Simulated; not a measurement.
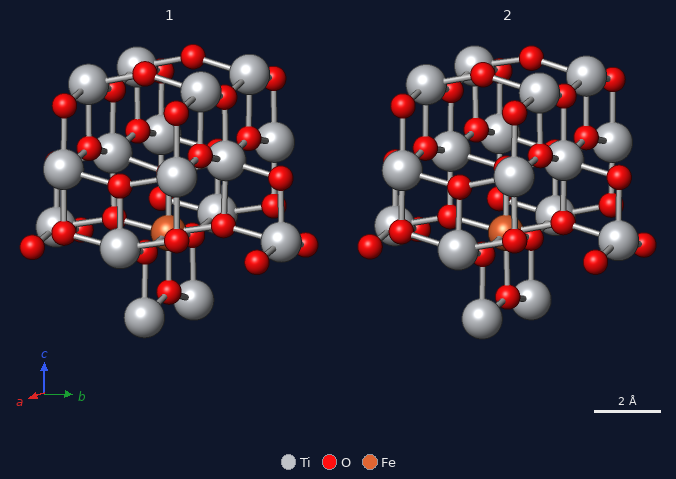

Two geometries of a defect cell of composition Ti35O72Fe (cell charge +1), drawn at one scale. One is the start of a relaxation, the other its converged end. The picture is a ball-and-stick view of the atoms within 5.0 Å of the atom that moves most (axes of the cell of the calculation (origin shifted)), seen slightly off an axis.

Level of theory: DFT, PBEsol, PAW, plane waves. (plane-wave cutoff 420 eV; k-point mesh 1 × 1 × 1; mesh shifted by (0.25, 0.25, 0.25); collinear spin; atoms relaxed in a fixed cell; force threshold 0.03 eV/Å; at most 80 steps)

**Which geometry has the lower energy?**

Structure 1 is the relaxed one. The atoms of the start lie slightly off their symmetric places, so part of the fall in energy undoes that. An O atom moves most: 0.17 Å roughly along −c. Largest moves by element: O 0.17 Å, Ti 0.06 Å, Fe 0.02 Å. The cell doesn't change. Some distances before and after: Fe–O 2.005 → 1.844 Å, O–Ti 1.926 → 2.029 Å, Fe–O 1.946 → 1.864 Å, O–Ti 1.910 → 1.992 Å. Bond angles that change, for instance: Ti–O–Ti 156.5° → 149.4°, O–Ti–O 77.9° → 72.5°, O–Ti–O 77.5° → 72.4°. After 5 geometry steps the energy has fallen by 1.740 eV per cell of the calculation. Largest force component: 2.2 eV/Å at the start, 0.017 eV/Å at the end.

Limits of the set-up: the cell is charged, on a uniform background, and energies carry no finite-size correction.

Time and hardware: the PBEsol relaxation behind this (108 atoms in its input) took 8.5 s (wall time) on one NVIDIA GB200 GPU, with 8 threads of Arm Neoverse V2. The command was `dft run in.yaml --threads 8 --pin off --max-ram 118750MiB --runs-dir r --events-out ev --progress --plain --backend cuda --devices 0, --max-vram 170GiB`. The host was shared with other jobs. The program was a development build.
